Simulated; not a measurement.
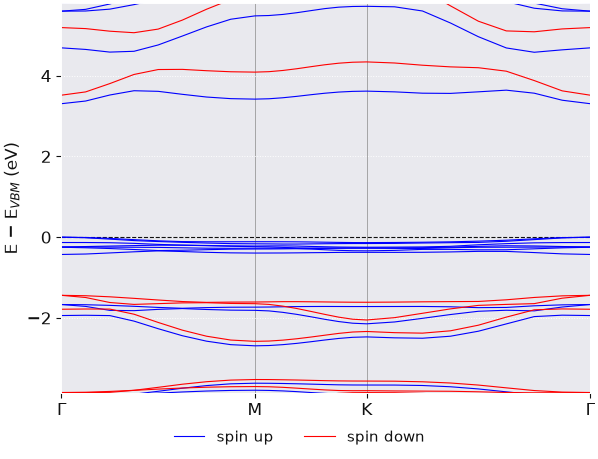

Band structure. Energies are counted from the top of the valence band.

This input was run:

```
crystal:
  lattice:
    - [3.8820510919, 0.0, 0.0]
    - [-1.9410255459, 3.3619548644, 0.0]
    - [0.0, 0.0, 32.0]
  atoms:
    - { symbol: Eu, position: [0.0, 0.0, 0.5069619039], spin: 7.42 }
    - { symbol: F, position: [0.3333333333, 0.6666666667, 0.5421143287] }
    - { symbol: Cl, position: [0.3333333333, 0.6666666667, 0.4509237673] }
  periodic: [true, true, false]
basis:
  ecutwfc: 420
kpoints:
  mp_grid: { grid: [9, 9, 1] }
  band_path:
    path:
      - [0, 0, 0]
      - [0.5, 0, 0]
      - [0.3333333333333, 0.3333333333333, 0]
      - [0, 0, 0]
    npoints: 8
hamiltonian:
  xc: pbe
  dispersion: d3bj
  hubbard: { sites: [{ species: Eu, l: f, u_eff: 6.0 }] }
scf:
  occupations: { method: gaussian, width: 0.02 }
  lower_state_search: "off"
output:
  forces: true
  stress: true
  eigenvalues: true
  hubbard: { sites: [{ species: Eu, l: f }] }
  populations: true
  write_density: true
  write_potential: true
  elf: true
  volumetric_format: npy
magnetization:
  spin_polarized: true
efield:
  axis: 3
  amplitude: 0.2
```

Run as:
```bash
dft run input.yaml --threads 4 --pin off --max-ram 10240MiB --backend cpu --events-out ev --progress --plain --runs-dir out
```

Is there a gap? Give its size, its kind and where the band edges lie.

A wide-gap semiconductor or insulator. The gap along this path is 3.31 eV and direct: both edges lie at Γ. The top filled level has spin up and the bottom empty one spin up.

The run may have settled in a state above the lowest, so this need not be the ground state. Spin-orbit coupling is left out, which matters for Eu.

The PBE+U+D3(BJ) single point behind this (3 atoms in its input) took 22 s on 4 threads of Arm Neoverse V2, with a peak memory of 0.93 GiB. The host was shared, so the time is rough. The program was a development build.
